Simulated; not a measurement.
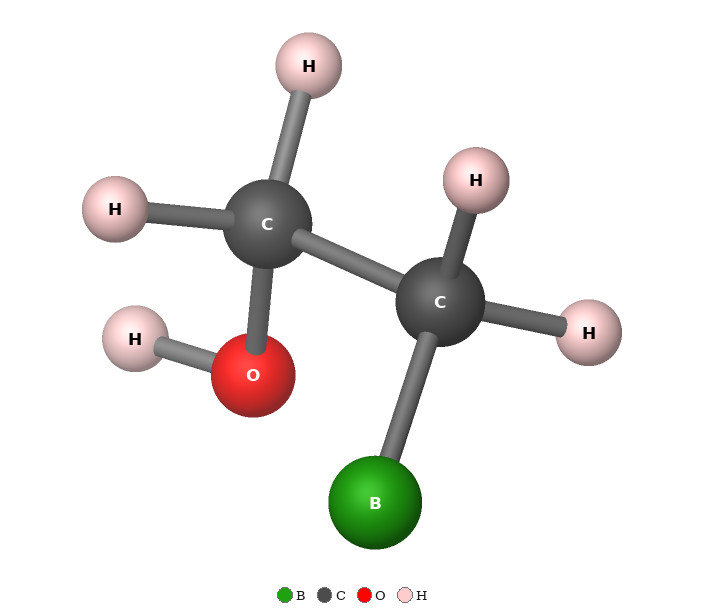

The computed structure is the end point of a PBE0-D4/def2-TZVP optimisation. No frequency run is at hand to confirm it as a minimum. Level of theory: RKS PBE0-D4/def2-TZVP.

Predict the main results.

The species is C2H5BO.
- dipole moment: 3.89 D
- dispersion correction: −11.6 kJ/mol

The PBE0-D4/def2-TZVP run behind this (9 atoms in its input) needed 24 s on 2 threads of Arm Neoverse V1. The host was shared, so the time is rough. The program was a development build.
